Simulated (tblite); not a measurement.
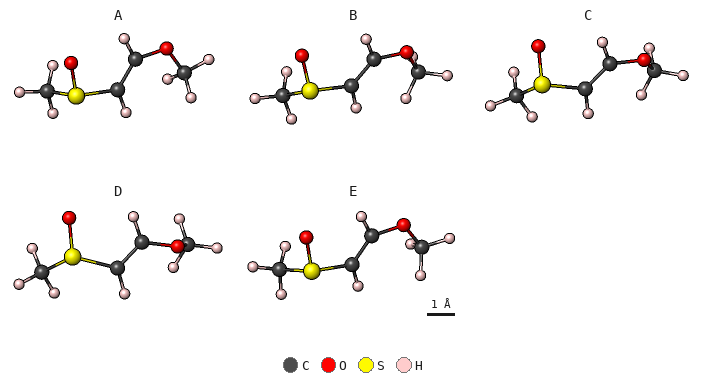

5 geometries from one relaxation of C$_{4}$H$_{8}$O$_{2}$S, in shuffled order. Style: ball-and-stick. Shown from a free direction.

Method: tblite 0.8.0, GFN2-xTB geometry optimisation, gas phase. 

**Put them in the order of the run, from the start to the converged end.**

D, C, B, E, A. They are steps 0, 26, 49, 72, 131, at +1.131 eV, +0.327 eV, +0.134 eV, +0.041 eV relative to the last. After 131 geometry steps the energy has fallen by 1.131 eV. An H atom moves most after the best rigid fit: 1.46 Å. By element the largest moves are H 1.46 Å, O 1.04 Å, S 0.62 Å, C 0.42 Å. Among the contacts that change: C–S 1.781 → 1.857 Å, C–H 1.135 → 1.084 Å, C–O 1.377 → 1.342 Å, O–S 1.491 → 1.462 Å. Bond angles that change, for instance: C–S–C 110.1° → 94.3°, C–S–O 114.2° → 105.9°, S–C–H 122.8° → 114.9°. Groups turn about C–O by about 80°, C–S by about 35°.

Cost: the GFN2-xTB geometry optimisation behind this (15 atoms in its input) took 0.62 s of wall time on one thread of AMD EPYC 9R14, with a peak memory of 0.18 GiB. The host was shared, so the time is rough.
